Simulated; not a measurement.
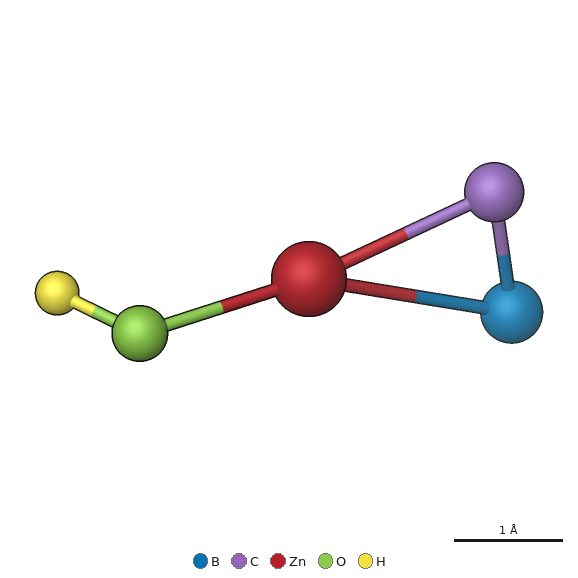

Every bond is drawn as one stick, whatever its order.

The geometry was computed by an optimisation with PBE0-D4/def2-TZVP. No frequency run is at hand to confirm it as a minimum.

> What is the molecular formula?

CHBOZn, 5 atoms: 1 carbon, 1 hydrogen, 1 boron, 1 oxygen and 1 zinc.

> Give the symmetry (Schoenflies symbol).

C1.

More results for the same structure follow; atom numbers are the same in all pictures, views and colours differ.

### Geometry

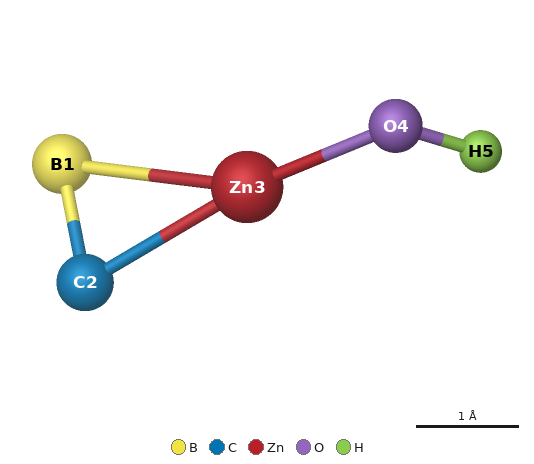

Atoms carry their numbers in the input. No frequency run is at hand to confirm it as a minimum.

Which atoms are bonded, and how long are the bonds?

| bond | length (Å) |
| --- | --- |
| B1–C2 | 1.381 |
| B1–Zn3 | 2.256 |
| C2–Zn3 | 1.945 |
| Zn3–O4 | 1.779 |
| O4–H5 | 0.958 |

### Charges

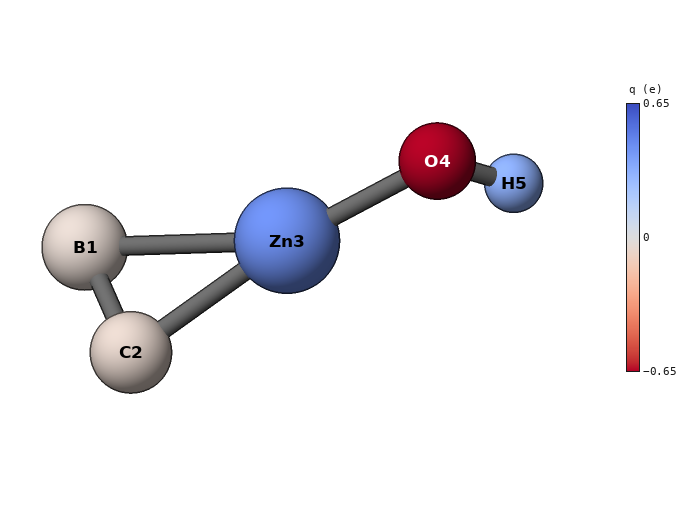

Atoms are coloured by their Mulliken charges. No frequency run is at hand to confirm it as a minimum. Level of theory: RKS PBE0-D4/def2-TZVP.

Give the Mulliken charges atom by atom.

| atom | value (e) |
| --- | --- |
| B1 | −0.04 |
| C2 | −0.06 |
| Zn3 | 0.43 |
| O4 | −0.65 |
| H5 | 0.31 |

### Electronic properties

No frequency run is at hand to confirm it as a minimum. Properties computed with RKS PBE0-D4/def2-TZVPP.

What does the calculation give?

- HOMO energy (Kohn–Sham orbital): −7.63 eV
- LUMO energy (Kohn–Sham orbital): −5.28 eV
- HOMO–LUMO gap: 2.34 eV

### Dipole moment

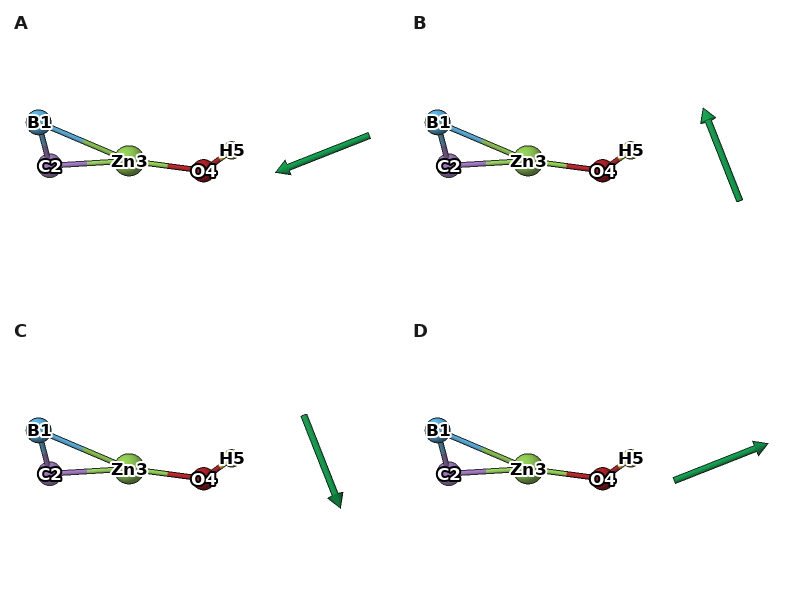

The same molecule four times, each with an arrow. No frequency run is at hand to confirm it as a minimum. Properties computed with RKS PBE0-D4/def2-TZVP.

> Which arrow points along the dipole moment, from the negative to the positive end?

B. The dipole moment is 2.01 D; it points from the side of O4 to the side of B1 (the outermost atoms at the two ends).

Mulliken values depend strongly on the basis set and can even reverse the polarity of a bond.

Wall times with 5 atoms in the input: PBE0-D4/def2-TZVPP, 1.4 s; PBE0-D4/def2-TZVP relaxation, 24 s. They ran on 2 threads of AMD EPYC 9R45. Launch command: `dft run in.yaml --threads 2 --pin off --events-out ev --progress --plain --max-ram 4352MiB`. The times give a sense of scale, and aren't a controlled comparison. The hosts were shared, so the times are rough. The program was a development build.
